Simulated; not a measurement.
# F4H2HfO: the cost of one run

Method: RKS PBE/def2-SVP.

1 further run of the same task is left out (it didn't finish).

### 1 The starting structure

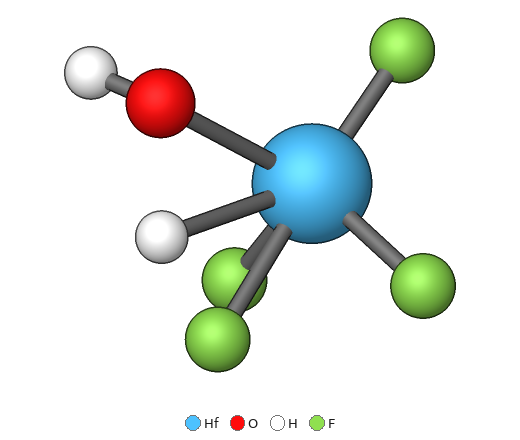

The starting structure, seen from a chosen angle (hafnium blue, oxygen red, hydrogen white, fluorine green).

Coordinates:

```xyz
8

Hf    0.0000    0.0000    0.0000
O     0.0000    0.0000    2.4200
H    -0.9095   -0.2814    2.7571
F     1.8671    0.0000   -0.6593
F    -0.9326    1.6157   -0.6593
F    -0.9326   -1.6157   -0.6593
F     1.1900   -1.8071    0.7189
H     0.7700   -1.1692    1.8915
```

### 2 A restrained relaxation towards end A

Springs on the bonds that form and break draw the guess towards this end; the thresholds are loose.

The input, input.yaml:

```yaml
crystal:
  periodic: [false, false, false]
  atoms:
    - { symbol: Hf, position_ang: [0.0, 0.0, 0.0] }
    - { symbol: O, position_ang: [0.0, 0.0, 2.42] }
    - { symbol: H, position_ang: [-0.9095, -0.2814, 2.7571] }
    - { symbol: F, position_ang: [1.8671, 0.0, -0.6593] }
    - { symbol: F, position_ang: [-0.9326, 1.6157, -0.6593] }
    - { symbol: F, position_ang: [-0.9326, -1.6157, -0.6593] }
    - { symbol: F, position_ang: [1.19, -1.8071, 0.7189] }
    - { symbol: H, position_ang: [0.77, -1.1692, 1.8915] }
basis:
  gaussian: { orbitals: def2-SVP }
hamiltonian:
  xc: pbe
relax:
  f_tol: 0.15
  max_steps: 25
  restrain:
    - { distance: [0, 6], at: 3.18, k: 30.0 }
    - { distance: [7, 1], at: 2.21, k: 30.0 }
    - { distance: [0, 1], at: 2.07, k: 30.0 }
    - { distance: [7, 6], at: 0.92, k: 30.0 }
```

Command:

```sh
dft run input.yaml --threads 2 --pin off --max-ram 3072MiB --backend cpu --events-out ev --progress --plain --runs-dir out
```

**Question.** How long does this run take on 2 threads of Arm Neoverse V2, shared host, and how much memory does it need?

About 34 s, with a peak of 0.21 GiB.
